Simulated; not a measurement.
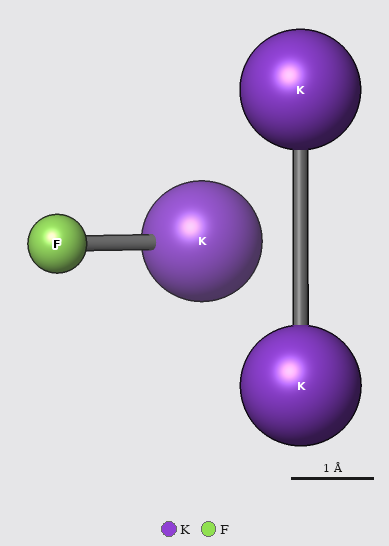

*The input geometry (ball-and-stick view, seen at an oblique angle). Sticks mark near contacts.*

Bond lengths as drawn: F–K 2.14 Å and K–K 3.62 Å.

**K3F: single-point calculation**

K3F, SMILES [K][K].[F][K], computed with HF/def2-TZVP, RHF.

### Input file
```yaml
crystal:
  periodic: [false, false, false]
  atoms:
    - {symbol: K, position_ang: [-0.662350, 0.139000, -2.270540]}
    - {symbol: K, position_ang: [2.150340, -0.989310, -0.283550]}
    - {symbol: F, position_ang: [-1.477330, -0.381410, 1.812090]}
    - {symbol: K, position_ang: [-0.548990, 1.539360, 1.666020]}
basis:
  gaussian:
    orbitals: def2-TZVP
total_charge: 0
hamiltonian:
  xc: hf
```

Machine: 1 thread of Intel Xeon @ 2.50GHz (Skylake/Cascade Lake), 189 GiB of memory available, shared host.

Run as:
```bash
dft run in.yaml --threads 1 --pin off --max-ram 2610MiB --events-out events.jsonl --progress --plain --runs-dir runs
```

### What the program printed
```
Functional definition: HF
  name "HF"
  exchange = exact_x
  correlation = 0
1370 factors; their error is unknown
mean field evaluation 1: about -51614.5371 eV, gradient 4.2e1 eV
mean field evaluation 2: about -51616.3295 eV, gradient 3.6e1 eV
mean field evaluation 4: about -51618.0806 eV, gradient 6.3e-1 eV
mean field evaluation 8: about -51619.2979 eV, gradient 5.9e-1 eV
mean field evaluation 16: about -51615.0916 eV, gradient 9.6e0 eV
mean field -51619.29844262 eV, -1896.9742289490 hartree, gradient 3.5e-5 eV, S^2 0.000000; 0 other end points of the search recorded, 0 dependent functions left out
reference -51619.29844262 eV, -1896.9742289490 hartree; 33, 33 occupied and 97, 97 virtual orbitals, 1370 factors
Total energy: -51619.29844262 eV, -1896.9742289490 hartree
```

### Key numbers

| quantity | value |
| --- | --- |
| outcome | converged |
| total energy | −1896.974229 hartree |
| basis functions | 130 |
| SCF solution under orbital rotations | stable |
| wall time | 6.9 s |
| peak memory | 0.29 GiB |
